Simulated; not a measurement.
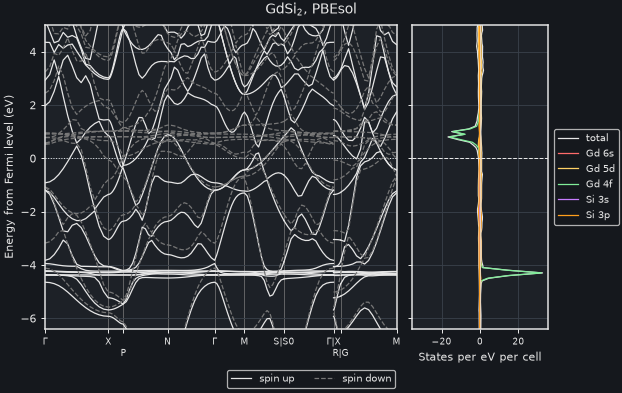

(Drawn from a calculation with the program.)

Band structure and density of states. Energies are counted from the Fermi level. The partial curves are projected on Löwdin-orthogonalised atomic shells. Spin-down states are drawn negative.

This input was run:

```
crystal:
  lattice:
    - [-1.6736821804, 1.6736821804, 4.9983479294]
    - [1.6736821804, -1.6736821804, 4.9983479294]
    - [1.6736821804, 1.6736821804, -4.9983479294]
  atoms:
    - { symbol: Gd, position: [0.0, 0.0, 0.0], spin: 7.84 }
    - { symbol: Si, position: [0.2964177428, 0.2964177428, 0.0] }
    - { symbol: Si, position: [0.7035822572, 0.7035822572, 0.0] }
basis:
  ecutwfc: 420
  ecutrho_ratio: 4
kpoints:
  mp_grid: { grid: [12, 12, 12] }
  band_path:
    path:
      - [[0.0, 0.0, 0.0], [0.0, 0.0, 0.5], [0.25, 0.25, 0.25], [0.0, 0.5, 0.0], [0.0, 0.0, 0.0], [0.5, 0.5, -0.5], [0.27803064, 0.72196936, -0.27803064]]
      - [[-0.27803064, 0.27803064, 0.27803064], [0.0, 0.0, 0.0]]
      - [[0.0, 0.0, 0.5], [-0.05606128, 0.05606128, 0.5]]
      - [[0.5, 0.5, -0.05606128], [0.5, 0.5, -0.5]]
    npoints: 14
hamiltonian:
  xc: pbesol
scf:
  occupations: { method: gaussian, width: 0.05 }
  lower_state_search: "off"
  n_extra_bands: 17
output:
  forces: true
  stress: true
  eigenvalues: true
  populations: true
  hubbard: { sites: [{ species: Gd, l: f }] }
  dos: { projected: true, de: 0.02, nscf_kmesh: { grid: [18, 18, 18] } }
  bader: false
magnetization:
  spin_polarized: true
checkpoint:
  read: start.run
  write: ck
  compress: false
  write_wavefunctions: false
  write_every: 100000
```

**Metal, semiconductor or insulator?**

A metal: 4 spin-up and 3 spin-down bands cross the Fermi level along this path.

**What do the unequal spin channels mean for the moment?**

The two spin channels differ: the cell has a net moment of 7.4 μB, with spin up in the majority.

The structure was built from a prototype or by substitution, so it need not be a known phase. Spin-orbit coupling is left out, which matters for Gd.

The run behind this (3 atoms in its input, 2 SCF iterations) needed 45 s of wall time on 4 threads (processor not recorded). The program was a development build.
